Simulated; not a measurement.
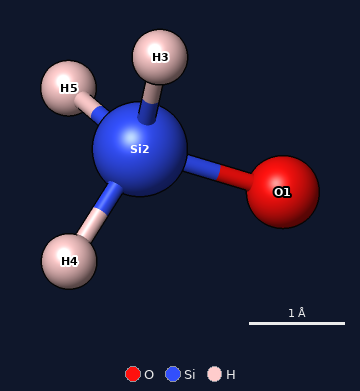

*The starting structure (ball-and-stick view, seen at a tilt; atoms are numbered from 1 in the order of the input).*

## Geometry relaxation, with input and output: SiH₃O

SiH₃O, multiplicity 2, computed with B3LYP/def2-SVP, UKS.

Figures and captions count atoms from 1; the log counts them from 0 in places.

## Output
```
The last accepted step is kept in runs//last_step.txt (removed where the run ends without a failure and the disk answers)
Functional definition: B3LYP
  name "B3LYP"
  parameter a0 = 0.2
  parameter ax = 0.72
  parameter ac = 0.81
  exchange = (1 - a0 - ax)*slater_x + ax*b88_x + a0*exact_x
  correlation = (1 - ac)*vwn_rpa_c + ac*lyp_c
476 factors; integrals over basis functions are off by at most 4.5e-4 eV
mean field evaluation 1: about -9962.9750 eV, gradient 3.4e1 eV
mean field evaluation 2: about -9933.7045 eV, gradient 8.7e1 eV
mean field evaluation 4: about -9968.1612 eV, gradient 2.6e0 eV
mean field evaluation 8: about -9968.2018 eV, gradient 3.4e-2 eV
mean field evaluation 16: about -9968.2018 eV, gradient 1.6e-4 eV
mean field evaluation 32: about -9968.2018 eV, gradient 1.2e-7 eV
mean field -9968.20176889 eV, -366.3246583170 hartree, gradient 6.3e-8 eV, S^2 0.753666; 2 other end points of the search recorded, 0 dependent functions left out
the calculation of the forces begins
reference -9968.20195632 eV, -366.3246652048 hartree; 13, 12 occupied and 34, 35 virtual orbitals, 476 factors
relax step   1: F+E_penalty+E_count = -9968.20176889 eV  Δ(F+E_penalty+E_count) = +0.000e0 eV  max|allowed force component| = 8.668e-1 eV/Å  Δτ_max = 0.0000 Å  (133 SCF iters, accepted)
these checks for a lower state are left out or cut short: starts, cluster_reference, orbital_swaps, neighbouring_geometries, increment
476 factors; integrals over basis functions are off by at most 4.7e-4 eV
mean field -9968.23054804 eV, -366.3257159311 hartree, gradient 8.4e-6 eV, S^2 0.753872; 0 other end points of the search recorded, 0 dependent functions left out
the calculation of the forces begins
reference -9968.23073583 eV, -366.3257228322 hartree; 13, 12 occupied and 34, 35 virtual orbitals, 476 factors
relax step   2: F+E_penalty+E_count = -9968.23054804 eV  Δ(F+E_penalty+E_count) = -2.878e-2 eV  max|allowed force component| = 3.433e-1 eV/Å  Δτ_max = 0.0408 Å  (39 SCF iters, accepted)
these checks for a lower state are left out or cut short: starts, cluster_reference, orbital_swaps, neighbouring_geometries, increment
476 factors; integrals over basis functions are off by at most 4.8e-4 eV
mean field evaluation 64: about -9968.2354 eV, gradient 9.7e-6 eV
mean field -9968.23539759 eV, -366.3258941488 hartree, gradient 4.3e-6 eV, S^2 0.753875; 0 other end points of the search recorded, 0 dependent functions left out
the calculation of the forces begins
reference -9968.23558534 eV, -366.3259010485 hartree; 13, 12 occupied and 34, 35 virtual orbitals, 476 factors
relax step   3: F+E_penalty+E_count = -9968.23539759 eV  Δ(F+E_penalty+E_count) = -4.850e-3 eV  max|allowed force component| = 5.961e-2 eV/Å  Δτ_max = 0.0278 Å  (37 SCF iters, accepted)
these checks for a lower state are left out or cut short: starts, cluster_reference, orbital_swaps, neighbouring_geometries, increment
476 factors; integrals over basis functions are off by at most 4.8e-4 eV
mean field -9968.23556874 eV, -366.3259004384 hartree, gradient 4.5e-6 eV, S^2 0.753854; 0 other end points of the search recorded, 0 dependent functions left out
the calculation of the forces begins
reference -9968.23575642 eV, -366.3259073357 hartree; 13, 12 occupied and 34, 35 virtual orbitals, 476 factors
relax step   4: F+E_penalty+E_count = -9968.23556874 eV  Δ(F+E_penalty+E_count) = -1.712e-4 eV  max|allowed force component| = 1.474e-2 eV/Å  Δτ_max = 0.0044 Å  (43 SCF iters, accepted)
these checks for a lower state are left out or cut short: starts, cluster_reference, orbital_swaps, neighbouring_geometries, increment
476 factors; integrals over basis functions are off by at most 4.8e-4 eV
mean field -9968.23558358 eV, -366.3259009839 hartree, gradient 2.7e-7 eV, S^2 0.753843; 0 other end points of the search recorded, 0 dependent functions left out
the calculation of the forces begins
reference -9968.23577124 eV, -366.3259078800 hartree; 13, 12 occupied and 34, 35 virtual orbitals, 476 factors
relax step   5: F+E_penalty+E_count = -9968.23558358 eV  Δ(F+E_penalty+E_count) = -1.484e-5 eV  max|allowed force component| = 6.911e-3 eV/Å  Δτ_max = 0.0010 Å  (55 SCF iters, accepted)
476 factors; integrals over basis functions are off by at most 4.8e-4 eV
mean field evaluation 96: about -9968.2307 eV, gradient 7.9e-1 eV
```

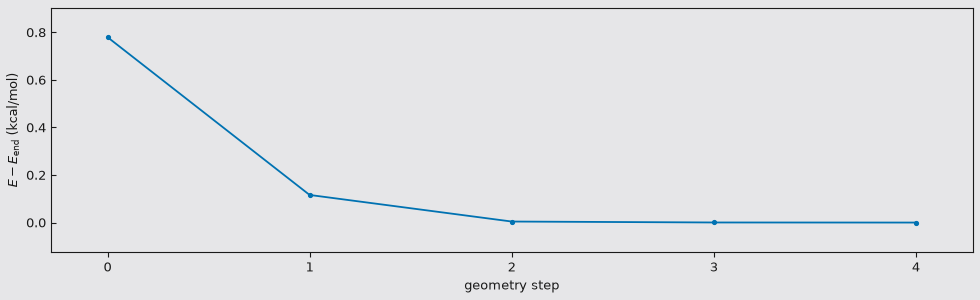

*Progress of the relaxation, step by step (the first geometry is step 0 here and step 1 in the log).*

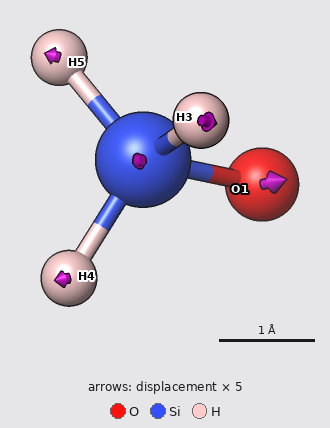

*The starting structure with the displacements as pink arrows, magnified 5 times (ball-and-stick view, seen at a tilt). The two geometries are laid on each other by the best rigid fit.*

The largest move after the best rigid fit is that of O1, 0.063 Å. Largest moves by element: O 0.063 Å, H 0.047 Å, Si 0.035 Å. Among the contacts that change: O1–Si2 1.655 → 1.679 Å, Si2–H3 1.480 → 1.500 Å, Si2–H4 1.484 → 1.491 Å. Among the angles that change: O1–Si2–H3 106.4° → 101.1°, O1–Si2–H4 110.2° → 112.8°. After 4 geometry steps the energy has fallen by 0.78 kcal/mol. The largest force component goes from 0.87 to 0.0069 eV/Å. (Atoms are counted from 1 in the order of the input.)

```
mean field -9968.23558358 eV, -366.3259009839 hartree, gradient 2.7e-7 eV, S^2 0.753843; 3 other end points of the search recorded, 0 dependent functions left out
the calculation of the forces begins
reference -9968.23577124 eV, -366.3259078800 hartree; 13, 12 occupied and 34, 35 virtual orbitals, 476 factors
Total energy: -9968.23577124 eV, -366.3259078800 hartree
Atom 0 at     0.765051     0.496230     0.004809 Å, force    -0.000553     0.006911     0.001833 eV/Å
Atom 1 at     0.900631    -1.122218    -0.421612 Å, force     0.000908    -0.005313    -0.001498 eV/Å
Atom 2 at     2.374286    -1.229339    -0.678529 Å, force     0.000350    -0.000227    -0.000112 eV/Å
Atom 3 at     0.145843    -1.459069    -1.662358 Å, force    -0.000508    -0.000439    -0.001130 eV/Å
Atom 4 at     0.511889    -2.046104     0.681990 Å, force    -0.000197    -0.000932     0.000907 eV/Å
Dipole moment:     0.022734    -0.339003    -0.088434 e Å
```

## Trajectory as extended XYZ (Å, eV, eV/Å), 5 frames, from step=1 to step=5
```
5
Properties=species:S:1:pos:R:3:forces:R:3 step=1 energy=-9968.20177
O     0.7089    0.4669    0.0062    0.1182   0.8668   0.1983
Si    0.9342   -1.1149   -0.4250   -0.4495  -0.6361  -0.0882
H     2.3819   -1.2739   -0.6909    0.3158   0.0903  -0.0267
H     0.1545   -1.4276   -1.6478   -0.0125  -0.1286  -0.1696
H     0.5182   -2.0110    0.6818    0.0279  -0.1925   0.0860
5
Properties=species:S:1:pos:R:3:forces:R:3 step=2 energy=-9968.23055
O     0.7430    0.4893    0.0064    0.0437   0.3310   0.0762
Si    0.9063   -1.1150   -0.4207   -0.1287  -0.3433  -0.0659
H     2.3694   -1.2532   -0.6837    0.1267   0.0688  -0.0025
H     0.1557   -1.4460   -1.6658   -0.0188  -0.0318   0.0098
H     0.5232   -2.0355    0.6880   -0.0229  -0.0247  -0.0175
5
Properties=species:S:1:pos:R:3:forces:R:3 step=3 energy=-9968.23540
O     0.7680    0.4976    0.0047   -0.0089   0.0162   0.0056
Si    0.8999   -1.1203   -0.4210    0.0240  -0.0596  -0.0189
H     2.3761   -1.2268   -0.6782   -0.0388   0.0008   0.0062
H     0.1441   -1.4624   -1.6611    0.0126   0.0202   0.0077
H     0.5097   -2.0486    0.6799    0.0111   0.0224  -0.0006
5
Properties=species:S:1:pos:R:3:forces:R:3 step=4 energy=-9968.23557
O     0.7659    0.4958    0.0046   -0.0046   0.0147   0.0044
Si    0.8997   -1.1224   -0.4215    0.0123  -0.0119  -0.0050
H     2.3739   -1.2286   -0.6783   -0.0041  -0.0021   0.0001
H     0.1459   -1.4590   -1.6632   -0.0012  -0.0014   0.0042
H     0.5122   -2.0464    0.6827   -0.0024   0.0006  -0.0037
5
Properties=species:S:1:pos:R:3:forces:R:3 step=5 energy=-9968.23558
O     0.7651    0.4962    0.0048   -0.0006   0.0069   0.0018
Si    0.9006   -1.1222   -0.4216    0.0009  -0.0053  -0.0015
H     2.3743   -1.2293   -0.6785    0.0003  -0.0002  -0.0001
H     0.1458   -1.4591   -1.6624   -0.0005  -0.0004  -0.0011
H     0.5119   -2.0461    0.6820   -0.0002  -0.0009   0.0009
```

The run was set up as follows.

## Input file
```yaml
crystal:
  periodic: [false, false, false]
  atoms:
    - {symbol: O, position_ang: [0.708900, 0.466900, 0.006200]}
    - {symbol: Si, position_ang: [0.934200, -1.114900, -0.425000]}
    - {symbol: H, position_ang: [2.381900, -1.273900, -0.690900]}
    - {symbol: H, position_ang: [0.154500, -1.427600, -1.647800]}
    - {symbol: H, position_ang: [0.518200, -2.011000, 0.681800]}
basis:
  gaussian: {orbitals: def2-SVP}
magnetization: {spin_polarized: true, initial_magnetization: 1}
hamiltonian: {xc: {name: B3LYP}}
relax: {}
```

Run as:
```bash
dft run molecule.yaml --threads 1 --pin off --max-ram 3480MiB --events-out events.jsonl --progress --plain --runs-dir runs
```

## Key numbers

```json
{"quantity": "outcome", "value": "converged"}
{"quantity": "total energy", "value": "−366.325908 hartree"}
{"quantity": "basis functions", "value": "47"}
{"quantity": "largest force", "value": "0.007 eV/Å"}
{"quantity": "⟨S²⟩", "value": "0.754"}
{"quantity": "SCF solution under orbital rotations", "value": "stable"}
{"quantity": "dipole moment", "value": "1.69 D"}
{"quantity": "hardware", "value": "1 thread of Arm Neoverse V1, 24 GiB of memory available, shared host"}
{"quantity": "wall time", "value": "14 s"}
{"quantity": "peak memory", "value": "0.11 GiB"}
```
